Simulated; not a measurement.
# ZrH3: from a guess to a relaxed structure, part 2 of 2

The task: take a trial cell of ZrH3 to zero force and stress.

DFT PBE, scalar-relativistic, plane waves, PAW. The steps go on from the part before.

## (4) Spin check on a coarse mesh

input.yaml

```yaml
crystal:
  lattice:
    - [3.4989985228, 0.0, 0.0]
    - [-1.7494992614, 3.0302216085, 0.0]
    - [0.0, 0.0, 3.9060751677]
  atoms:
    - { symbol: Zr, position: [0.0, 0.0, 0.5], spin: 1.0 }
    - { symbol: H, position: [0.3333333333, 0.6666666667, 0.5] }
    - { symbol: H, position: [0.6666666667, 0.3333333333, 0.5] }
    - { symbol: H, position: [0.0, 0.0, 0.0] }
basis:
  ecutwfc: 420
kpoints:
  mp_grid: { grid: [6, 6, 4] }
hamiltonian:
  xc: pbe
scf:
  occupations: { method: gaussian, width: 0.1 }
  lower_state_search: "off"
output:
  forces: true
  stress: true
  eigenvalues: true
  populations: true
magnetization:
  spin_polarized: true
```

Run with:

```
$ dft run input.yaml --threads 1 --pin off --max-ram 2560MiB --backend cpu --events-out ev --progress --plain --runs-dir out
```

Output, cut to the lines that bear on the results:

```text
[...]
SCF converged after 15 iterations
Magnetization: -0.0000 μB (7.5000 up, 7.5000 down)
Absolute magnetization: 0.0000 μB (∫|ρ↑−ρ↓|, with the PAW one-centre terms)
Spin contamination: 0.0000 ħ² per cell (⟨S²⟩ above its minimum at these occupations)
Per-site moments (μB) at R_I (Å): [(-1.9389232246578615e-7, 0.8056280033381251), (-9.79403908501684e-8, 0.8333109423442407), (-9.794039082899884e-8, 0.8333109423442407), (3.387916426121533e-7, 0.8056280033381251)]
Free energy (F): -4232.232736 eV
[...]
E sigma→0 (E₀):  -4232.230251 eV
Entropy (-TS):   -0.004970 eV (-1.243 meV/atom)
Fermi energy:    7.569994 eV
[...]
--- Forces (eV/Å), atoms counted from 1 ---
  atom   1  Zr     0.00000000     0.00000000     0.00000000
  atom   2  H      0.00000000     0.00000000    -0.00000000
  atom   3  H     -0.00000000    -0.00000000     0.00000000
  atom   4  H     -0.00000000    -0.00000000     0.00000000
[...]
--- Stress (GPa, compression-positive) ---
        0.301679       0.000000       0.000000
        0.000000       0.301679      -0.000000
        0.000000      -0.000000      -0.201789
  P = ⅓ Tr σ = 0.1339 GPa (1.339 kbar)
--- Band table (eV; the first three rows and the last of 42) ---
  k-point 0 ↑: bands = ["-41.9796", "-19.9185", "-19.8484", "-19.8484", "-1.1851", "2.1556", "7.4371", "7.4371", "7.5221", "10.2786", "10.2786", "12.8230"]
[...]
--- Löwdin populations: 4 sites ---
  site symbol       q [e]    m [muB]
     0     Zr     11.2787    -0.0000
     1      H      1.1860    -0.0000
     2      H      1.1860    -0.0000
     3      H      1.3093     0.0000
  spilling = 0.002663 (of n_electrons = 15.000000)
```

Run time: 2.2 s. Hardware: 1 thread of AMD EPYC 7B13 (Zen 3), shared host; peak memory 0.33 GiB.

By site:

```
atom  Löwdin electrons
 Zr1             11.28
  H2              1.19
  H3              1.19
  H4              1.31
```

The same cell is solved with trial moments on Zr. The largest site moment that stays is 0.00 μB and the cell's total 0.00 μB. The workflow keeps spin only above 0.25 μB on a site, so the next run goes without spin.

## (5) Relaxation on the finer mesh

The end of the coarse run is made exact in the group found at a tolerance of 0.06 Å and reduced to its primitive cell.

input.yaml

```yaml
crystal:
  lattice:
    - [3.4989985228, 0.0, 0.0]
    - [-1.7494992614, 3.0302216085, 0.0]
    - [0.0, 0.0, 3.9060751677]
  atoms:
    - { symbol: Zr, position: [0.0, 0.0, 0.5] }
    - { symbol: H, position: [0.3333333333, 0.6666666667, 0.5] }
    - { symbol: H, position: [0.6666666667, 0.3333333333, 0.5] }
    - { symbol: H, position: [0.0, 0.0, 0.0] }
basis:
  ecutwfc: 420
kpoints:
  mp_grid: { grid: [18, 18, 12] }
hamiltonian:
  xc: pbe
scf:
  occupations: { method: gaussian, width: 0.1 }
output:
  forces: true
  stress: true
  eigenvalues: true
  write_density: true
  write_potential: true
  elf: true
  volumetric_format: npy
relax:
  adjacent_minimum: "off"
  f_tol: 0.01
  max_steps: 80
  cell: { stress_tol: 0.05 }
```

Run with:

```
$ dft run input.yaml --threads 1 --pin off --max-ram 2560MiB --backend cpu --events-out ev --progress --plain --runs-dir out
```

Output:

```text
Warning: RAYON_NUM_THREADS=1 ignored (pool sized by the plan → 1); use --threads N
Engine: dft, x86_64-unknown-linux-gnu
Pseudopotentials: kind: paw
Pseudopotential: Zr, paw, valence charge 12, recommended cutoff 420 eV (normal), Zr.paw
Pseudopotential: H, paw, valence charge 1, recommended cutoff 420 eV (normal), H.paw
Functional definition: PBE
  parameter kappa = 0.804
  parameter beta = 0.06672455060314922
  exchange = pbe_x(kappa = kappa, mu = beta*pi^2/3)
  correlation = pbe_c(beta = beta)
Crystal: 4 atoms, lattice volume = 41.415 Å³
Basis set: ecut = 420 eV, 811 PW (Γ), exchange–correlation on 48×48×54 points (8 copies of the dense FFT grid, shifted against one another)
Bands: 12, of which v1, the nominal top of the filled ones, is band 8 counted from 1 (7 counted from 0)
Symmetry: 24 space group operations
Space group: P6/mmm (ITA 191), of the structure as read, at distance tolerance 3.5e-5 Å
k-points: 259 of 3888
Non-local potential: Zr, projectors of the file, l = 0: 3, l = 1: 2, l = 2: 2, l = 3: 2
Non-local potential: H, projectors of the file, l = 0: 2, l = 1: 1
PAW form: soft (Blöchl's): semilocal exchange-correlation on the pseudo side does not see the compensation charge
PAW one-centre angular grid: Zr, 590 points (default); XC on 64 Gauss nodes
PAW one-centre angular grid: H, 110 points (default); XC on 64 Gauss nodes
Initial density: superposition of atomic densities (neutral atoms: chi_scale 0, normalization atom), corrected by the library's trained network
Initial wavefunctions: pseudopotential atomic-orbital guess
Functional: x = pbe(κ = 0.804, μ = 0.2195149727645171), c = pbe(β = 0.06672455060314922)
SCF iter   1: F=—  HF=-4232.269366 eV  |F-HF|=—  |Δ(HF+E_count)|=         —  Δρ=4.57e-3  dr2=1.18e-2  ethr=1.77e-3  ⟨swp⟩=5.0  Hψ=16601  notcnv=0
preconditioner: auto → none  [metal: Δε(μ)=0.007 eV  Ē_g=7.338 eV  σ=0.100 eV  W_gap=0.04  n_scr=8 (ndim 8)  ℏωp=15.3 eV  f_vac=0.000  D(μ)=1.36/eV (n_scr^D=8)  sad-step TF]
SCF iter   2: F=—  HF=-4232.267433 eV  |F-HF|=—  |Δ(HF+E_count)|=   1.93e-3  Δρ=2.48e-3  dr2=4.06e-3  ethr=7.89e-5  ⟨swp⟩=1.0  Hψ=5182  notcnv=0
SCF iter   3: F=—  HF=-4232.266760 eV  |F-HF|=—  |Δ(HF+E_count)|=   6.72e-4  Δρ=4.18e-4  dr2=6.66e-5  ethr=2.71e-5  ⟨swp⟩=2.2  Hψ=3845  notcnv=0
SCF iter   4: F=—  HF=-4232.266771 eV  |F-HF|=—  |Δ(HF+E_count)|=   1.11e-5  Δρ=1.12e-4  dr2=7.00e-6  ethr=4.44e-7  ⟨swp⟩=2.4  Hψ=4494  notcnv=0  defer=5
SCF iter   5: F=—  HF=-4232.266770 eV  |F-HF|=—  |Δ(HF+E_count)|=   1.50e-6  Δρ=2.47e-5  dr2=1.50e-7  ethr=4.66e-8  ⟨swp⟩=2.1  Hψ=3891  notcnv=0  defer=6
SCF iter   6: F=-4232.266770 eV  HF=-4232.266770 eV  |F-HF|=2.68e-10  |Δ(HF+E_count)|=   1.17e-7  Δρ=3.75e-6  dr2=4.26e-9  ethr=6.67e-10  ⟨swp⟩=9.3  Hψ=19716  notcnv=0
SCF 1 converged in 6 iterations: F = -4232.266770 eV  dr2 = 4.26e-9
relax step   1: F+E_penalty+E_count = -4232.26677004 eV  Δ(F+E_penalty+E_count) = +0.000e0 eV  max|allowed force component| = 5.782e-19 eV/Å  Δτ_max = 0.0000 Å  P = +0.087 GPa  Ω = 41.415 Å³  (6 SCF iters, dr2 threshold 1.00e-7 eV, accepted)
Crystal: 4 atoms, lattice volume = 41.470 Å³
Basis set: ecut = 420 eV, 799 PW (Γ), exchange–correlation on 48×48×54 points (8 copies of the dense FFT grid, shifted against one another)
Initial density: handed on by an earlier stage of this run
Initial wavefunctions: those handed on with the density
iter 1 solved again at ethr=9.95e-6 eV; its pass at ethr=3.10e-3 eV (dr2=1.49e-3 eV) is discarded
SCF iter   1: F=—  HF=-4232.267568 eV  |F-HF|=—  |Δ(HF+E_count)|=         —  Δρ=1.97e-3  dr2=1.48e-3  ethr=9.95e-6  ⟨swp⟩=1.2  Hψ=20337  notcnv=0
preconditioner: auto → none  [metal: Δε(μ)=0.002 eV  Ē_g=7.355 eV  σ=0.100 eV  W_gap=0.01  n_scr=8 (ndim 8)  ℏωp=15.3 eV  f_vac=0.000  D(μ)=1.25/eV (n_scr^D=8)]
SCF iter   2: F=—  HF=-4232.267106 eV  |F-HF|=—  |Δ(HF+E_count)|=   4.63e-4  Δρ=4.90e-4  dr2=5.11e-5  ethr=9.90e-6  ⟨swp⟩=2.0  Hψ=3757  notcnv=0
SCF iter   3: F=—  HF=-4232.267139 eV  |F-HF|=—  |Δ(HF+E_count)|=   3.30e-5  Δρ=1.91e-4  dr2=7.76e-6  ethr=3.41e-7  ⟨swp⟩=2.0  Hψ=3734  notcnv=0
SCF iter   4: F=-4232.267143 eV  HF=-4232.267143 eV  |F-HF|=6.41e-8  |Δ(HF+E_count)|=   4.66e-6  Δρ=1.83e-5  dr2=1.47e-7  ethr=2.67e-9  ⟨swp⟩=7.4  Hψ=19271  notcnv=0
SCF 2 converged in 4 iterations: F = -4232.267143 eV  dr2 = 1.47e-7
relax step   2: F+E_penalty+E_count = -4232.26714332 eV  Δ(F+E_penalty+E_count) = -3.733e-4 eV  max|allowed force component| = 9.758e-19 eV/Å  Δτ_max = 0.0000 Å  P = -0.252 GPa  Ω = 41.470 Å³  energy of the carried Pulay correction = -2.090e-5 eV  (4 SCF iters, dr2 threshold 4.00e-7 eV, accepted)
Crystal: 4 atoms, lattice volume = 41.398 Å³
iter 1 solved again at ethr=1.84e-6 eV; its pass at ethr=3.10e-3 eV (dr2=2.75e-4 eV) is discarded
SCF iter   1: F=—  HF=-4232.268467 eV  |F-HF|=—  |Δ(HF+E_count)|=         —  Δρ=9.14e-4  dr2=3.31e-4  ethr=1.84e-6  ⟨swp⟩=2.0  Hψ=20197  notcnv=0
preconditioner: auto → none  [metal: Δε(μ)=0.018 eV  Ē_g=7.371 eV  σ=0.100 eV  W_gap=0.10  n_scr=8 (ndim 8)  ℏωp=15.3 eV  f_vac=0.000  D(μ)=1.28/eV (n_scr^D=8)]
SCF iter   2: F=—  HF=-4232.268381 eV  |F-HF|=—  |Δ(HF+E_count)|=   8.60e-5  Δρ=2.17e-4  dr2=9.55e-6  ethr=1.84e-6  ⟨swp⟩=2.0  Hψ=4022  notcnv=0
SCF iter   3: F=—  HF=-4232.268383 eV  |F-HF|=—  |Δ(HF+E_count)|=   2.78e-6  Δρ=8.69e-5  dr2=1.60e-6  ethr=2.67e-9  ⟨swp⟩=10.5  Hψ=22649  notcnv=0
SCF iter   4: F=-4232.268384 eV  HF=-4232.268384 eV  |F-HF|=9.10e-8  |Δ(HF+E_count)|=   1.00e-6  Δρ=1.59e-5  dr2=1.26e-7  ethr=2.67e-9  ⟨swp⟩=9.5  Hψ=21230  notcnv=0
SCF 3 converged in 4 iterations: F = -4232.268384 eV  dr2 = 1.26e-7
relax step   3: F+E_penalty+E_count = -4232.26838441 eV  Δ(F+E_penalty+E_count) = -1.241e-3 eV  max|allowed force component| = 8.674e-19 eV/Å  Δτ_max = 0.0000 Å  P = -0.005 GPa  Ω = 41.398 Å³  energy of the carried Pulay correction = +3.550e-5 eV  (4 SCF iters, dr2 threshold 4.00e-7 eV, accepted)
Initial wavefunctions: pseudopotential atomic-orbital guess (no wavefunctions were taken with the density)
iter 1 solved again at ethr=1.97e-8 eV; its pass at ethr=3.10e-3 eV (dr2=2.95e-6 eV) is discarded
SCF iter   1: F=—  HF=-4232.268217 eV  |F-HF|=—  |Δ(HF+E_count)|=         —  Δρ=1.30e-4  dr2=2.51e-7  ethr=1.97e-8  ⟨swp⟩=3.2  Hψ=25880  notcnv=0
preconditioner: auto → none  [metal: Δε(μ)=0.021 eV  Ē_g=7.372 eV  σ=0.100 eV  W_gap=0.12  n_scr=8 (ndim 8)  ℏωp=15.3 eV  f_vac=0.000  D(μ)=1.28/eV (n_scr^D=8)]
SCF iter   2: F=—  HF=-4232.268314 eV  |F-HF|=—  |Δ(HF+E_count)|=   9.72e-5  Δρ=6.48e-5  dr2=4.12e-8  ethr=1.67e-9  ⟨swp⟩=2.0  Hψ=4469  notcnv=0
SCF iter   3: F=—  HF=-4232.268339 eV  |F-HF|=—  |Δ(HF+E_count)|=   2.45e-5  Δρ=1.60e-5  dr2=3.82e-9  ethr=2.74e-10  ⟨swp⟩=2.2  Hψ=3746  notcnv=0
SCF iter   4: F=-4232.268340 eV  HF=-4232.268340 eV  |F-HF|=1.40e-10  |Δ(HF+E_count)|=   1.56e-6  Δρ=3.30e-7  dr2=3.06e-11  ethr=1.00e-12  ⟨swp⟩=4.8  Hψ=15460  notcnv=0
SCF 4 converged in 4 iterations: F = -4232.268340 eV  dr2 = 3.06e-11
relax step   4: F+E_penalty+E_count = -4232.26834027 eV  Δ(F+E_penalty+E_count) = +4.414e-5 eV  max|allowed force component| = 1.735e-18 eV/Å  Δτ_max = 0.0000 Å  P = -0.005 GPa  Ω = 41.398 Å³  stress off target by 2.13e-2 GPa  SCF on the basis re-selected at this cell (its energy is not comparable with the rows above)  (4 SCF iters)
basis re-selected at this cell: Δ(F+E_penalty+E_count) = +4.414e-5 eV, ΔP = -0.001 GPa vs the last step (what re-selecting the basis moved, of the pressure what is left beyond the Pulay correction that the steps carried, after the strain that the cell walked since its last selection, with what the two solves' SCF thresholds leave and, on support functions, any second-order correction that the steps lacked; it is no measure of the basis error at this ecutwfc). This SCF's stress stands 2.13e-2 GPa from its target on what of the cell is left free (relax.cell.stress_tol is 5.00e-2 GPa) and its largest allowed force component is 1.73e-18 eV/Å (relax.f_tol is 1.00e-2 eV/Å): within both
SCF converged after 4 iterations
Free energy (F): -4232.268340 eV
Harris-Foulkes:  -4232.268340 eV  (|F-HF|=1.40e-10)
Internal energy: -4232.261958 eV  (E = F + TS)
E sigma→0 (E₀):  -4232.265149 eV
Entropy (-TS):   -0.006383 eV (-1.596 meV/atom)
Fermi energy:    7.655430 eV
--- Per-component energies (eV) ---
  E_band       = -180.233315
  E_kinetic    = 374.309724
  E_local      = -930.116002  (includes V_loc(G=0)·N_el)
  E_nonlocal   = 82.784244
  E_hartree    = 300.405088
  E_xc         = -189.101211
  E_vxc        = -226.373740  (∫ρ·V_xc dr)
  E_paw        = -2955.068347  (= ΣΔE_a)
  E_vpaw       = -81.643973  (= ΣTr[D̂ρ^β])
  E_aug_tail   = -0.003606  (compensation charges beyond the density's cutoff)
  E_ewald      = -915.471847
  E_smearing   = -0.006383  (= −TS)
  E_closure    = -0.000000  (closes the sum)
  Σ components = -4232.268340   (vs F -4232.268340, Δ=0.00e0)
--- Forces (eV/Å), atoms counted from 1 ---
  atom   1  Zr     0.00000000     0.00000000     0.00000000
  atom   2  H      0.00000000     0.00000000    -0.00000000
  atom   3  H     -0.00000000    -0.00000000     0.00000000
  atom   4  H     -0.00000000     0.00000000     0.00000000
  max |Σ_I F_I| component: 1.80e-29 eV/Å
--- Stress (GPa, compression-positive) ---
        0.002769       0.000000       0.000000
       -0.000000       0.002769      -0.000000
        0.000000      -0.000000      -0.021325
  P = ⅓ Tr σ = -0.0053 GPa (-0.053 kbar)
--- Band table (eV; the first three rows and the last of 259) ---
  k-point 0: bands = ["-41.9682", "-19.8970", "-19.8447", "-19.8447", "-1.1491", "2.1441", "7.4508", "7.4508", "7.5235", "10.2901", "10.2901", "12.9427"]
  k-point 1: bands = ["-41.9678", "-19.9059", "-19.8444", "-19.8444", "-1.1182", "2.2309", "7.4585", "7.4585", "7.5304", "10.2374", "10.2374", "12.5951"]
  k-point 2: bands = ["-41.9668", "-19.9300", "-19.8435", "-19.8435", "-1.0351", "2.4837", "7.4799", "7.4799", "7.5509", "10.0993", "10.0993", "11.8780"]
  k-point 258: bands = ["-41.9217", "-20.1162", "-20.1162", "-19.9760", "2.7407", "2.7407", "5.6556", "6.9954", "6.9954", "9.7130", "12.6257", "13.0435"]
--- Relaxed structure (3 steps of the walk, 3 accepted, 1 SCFs on fresh bases) ---
  F+E_penalty+E_count = -4232.26834027 eV   max|allowed force component| = 1.735e-18 eV/Å   (the final SCF, on the basis selected at the relaxed cell)
  cell:  # Å, volume = 41.3977 Å³
    - [3.508959570375043, 0.0, -1.3634190861831997e-33]
    - [-1.7544797851875216, 3.038848128797318, 6.817095430915998e-34]
    - [-1.5220404927435607e-33, 0.0, 3.882298916660965]
  atoms:
    - { symbol: Zr, position: [-7.630864161483807e-34, -2.970977230236716e-35, 0.49999999999999994] }
    - { symbol: H, position: [0.33333333333333326, 0.6666666666666666, 0.49999999999999994] }
    - { symbol: H, position: [0.6666666666666667, 0.33333333333333326, 0.49999999999999994] }
    - { symbol: H, position: [-1.7786029685128883e-34, -4.7254261795687083e-35, -6.16325167111823e-36] }
```

It took 24 s on 1 thread of AMD EPYC 7B13 (Zen 3), shared host; peak memory 0.47 GiB.

Step by step:

```
step  energy from step 1 (eV/cell)  largest force component (eV/Å)  pressure (GPa)  volume (Å³)
   1                        0.0000                          0.0000            0.09        41.42
   2                       -0.0004                          0.0000           -0.25        41.47
   3                       -0.0016                          0.0000            0.00        41.40
   4                       -0.0016                          0.0000           -0.01        41.40
```

Step 1 is the start. Step 4 repeats the geometry before it on a plane-wave basis chosen anew for that cell, so its energy need not be comparable with the rows above.

|  | before | after | change |
| --- | --- | --- | --- |
| a (Å) | 3.499 | 3.509 | +0.3 % |
| b (Å) | 3.499 | 3.509 | +0.3 % |
| c (Å) | 3.906 | 3.882 | -0.6 % |
| volume (Å³/atom) | 10.35 | 10.35 | 0.0 % |
| shortest distance (Å) | 1.953 | 1.941 | -0.6 % |
| space group (0.01 Å) | P6/mmm | P6/mmm | same |

The run keeps the 24 symmetry operations of the start, so it could not have lowered the symmetry.

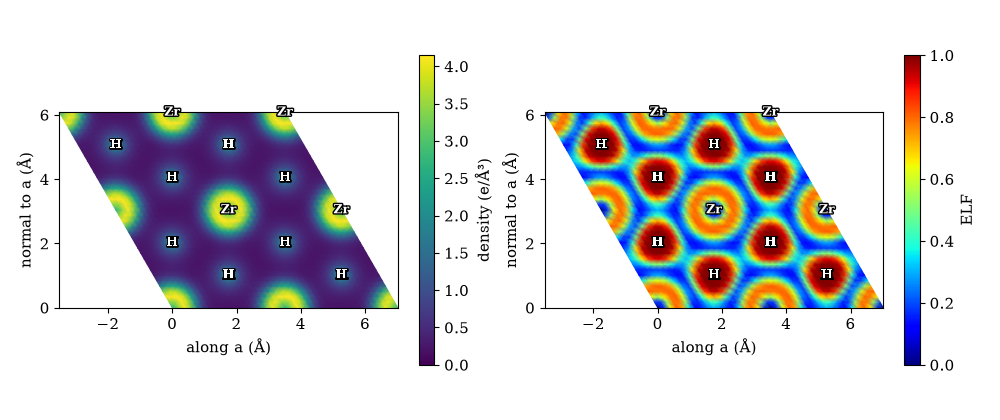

Density (left) and ELF (right) in a lattice plane of the grid's cell (edges 3.51 and 3.51 Å, at 0.500 of the third edge), which holds Zr and H. Only atoms in the plane are labelled. Both are smooth fields of the valence electrons: close to the nuclei they are not physical.

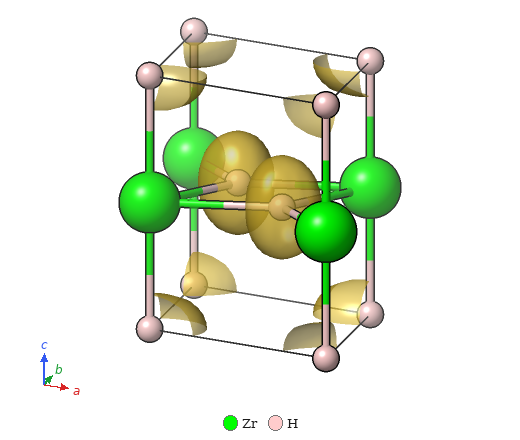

Surface of ELF = 0.85, drawn in one cell.

Outside the cores ELF peaks at 1.00 at H.

## (6) Changed: mp_grid.shift [0.5, 0.5, 0.5]

input.yaml

```yaml
crystal:
  lattice:
    - [3.5089595704, 0.0, 0.0]
    - [-1.7544797852, 3.0388481288, 0.0]
    - [0.0, 0.0, 3.8822989167]
  atoms:
    - { symbol: Zr, position: [0.0, 0.0, 0.5] }
    - { symbol: H, position: [0.3333333333, 0.6666666667, 0.5] }
    - { symbol: H, position: [0.6666666667, 0.3333333333, 0.5] }
    - { symbol: H, position: [0.0, 0.0, 0.0] }
basis:
  ecutwfc: 420
kpoints:
  mp_grid: { grid: [18, 18, 12], shift: [0.5, 0.5, 0.5] }
hamiltonian:
  xc: pbe
scf:
  occupations: { method: gaussian, width: 0.1 }
output:
  forces: true
  eigenvalues: true
  stress: true
```

Run with:

```
$ dft run input.yaml --threads 1 --pin off --max-ram 2560MiB --backend cpu --events-out ev --progress --plain --runs-dir out
```

Output, cut to the lines that bear on the results:

```text
Warning: crystal.symmetry: narrowed to the stabiliser of the k-point mesh — unitary ops 24 → 8; excluded 16 operations that carry a point of the 18×18×12 mesh (shift [0.5, 0.5, 0.5]) off the mesh (the run samples exactly the mesh kpoints.mp_grid names, as under crystal.symmetry.detect: [...]
Warning: RAYON_NUM_THREADS=1 ignored (pool sized by the plan → 1); use --threads N
[...]
Pseudopotentials: kind: paw
Pseudopotential: Zr, paw, valence charge 12, recommended cutoff 420 eV (normal), Zr.paw
Pseudopotential: H, paw, valence charge 1, recommended cutoff 420 eV (normal), H.paw
Functional definition: PBE
[...]
Crystal: 4 atoms, lattice volume = 41.398 Å³
Basis set: ecut = 420 eV, 799 PW (Γ), exchange–correlation on 48×48×54 points (8 copies of the dense FFT grid, shifted against one another)
Bands: 12, of which v1, the nominal top of the filled ones, is band 8 counted from 1 (7 counted from 0)
Symmetry: 8 space group operations
k-points: 540 of 3888
[...]
SCF iter   1: F=—  HF=-4232.271697 eV  |F-HF|=—  |Δ(HF+E_count)|=         —  Δρ=4.52e-3  dr2=1.16e-2  ethr=1.77e-3  ⟨swp⟩=5.0  Hψ=34845  notcnv=0
[...]
SCF iter   6: F=-4232.269105 eV  HF=-4232.269105 eV  |F-HF|=1.26e-10  |Δ(HF+E_count)|=   1.05e-7  Δρ=2.47e-6  dr2=2.51e-9  ethr=6.67e-10  ⟨swp⟩=5.6  Hψ=28438  notcnv=0
[...]
SCF converged after 6 iterations
Free energy (F): -4232.269105 eV
[...]
E sigma→0 (E₀):  -4232.265850 eV
Entropy (-TS):   -0.006511 eV (-1.628 meV/atom)
Fermi energy:    7.657846 eV
[...]
--- Forces (eV/Å), atoms counted from 1 ---
  atom   1  Zr     0.00000000     0.00000000     0.00000000
  atom   2  H     -0.00021877     0.00012631    -0.00000000
  atom   3  H      0.00021877    -0.00012631     0.00000000
  atom   4  H     -0.00000000     0.00000000     0.00000000
[...]
--- Stress (GPa, compression-positive) ---
       -0.034564       0.034550       0.000000
        0.034550       0.005331       0.000000
        0.000000       0.000000      -0.047503
  P = ⅓ Tr σ = -0.0256 GPa (-0.256 kbar)
--- Band table (eV; the first three rows and the last of 540) ---
  k-point 0: bands = ["-41.9661", "-19.8961", "-19.8542", "-19.8464", "-1.0921", "2.1826", "6.5883", "7.4976", "8.4551", "10.1555", "10.2661", "13.0078"]
[...]
```

It took 9.6 s on 1 thread of AMD EPYC 7B13 (Zen 3), shared host; peak memory 0.55 GiB.

```
    run     ending  energy change  pressure (GPa)  gap (eV)  force (eV/Å)  cycles   time
 step 5  converged              0             0.0      0.00          0.00       -   24 s
variant  converged  -0.2 meV/atom             0.0      0.00          0.00       6  9.6 s
```

Changing the k-point mesh leaves the energy as it was (-0.2 meV/atom).

## (7) Outcome

This closing draws on all 2 parts. Changes of volume or cell count from the first structure of part 1.

```
                                                              quantity                                                                       value
                                symmetry at the end (tolerance 0.05 Å)                                                space group P6/mmm (No. 191)
                                                     conventional cell  a = 3.509 Å, b = 3.509 Å, c = 3.882 Å, α = 90.00°, β = 90.00°, γ = 120.00°
                                                                volume                                                               10.35 Å³/atom
energy over the elements (uncorrected; H, N, O, F and Cl as molecules)                                                               -0.20 eV/atom
                                                       gap on the mesh                                                                none (metal)
```

The space group P6/mmm (No. 191) is kept, and the volume per atom shrinks by 11.6 % from the first guess. It lies below the elements, which doesn't yet make it stable: competing phases were not computed in this session. No finished test with a distortion of lower symmetry is shown, so the end may be a saddle point. Other magnetic orders were not searched.
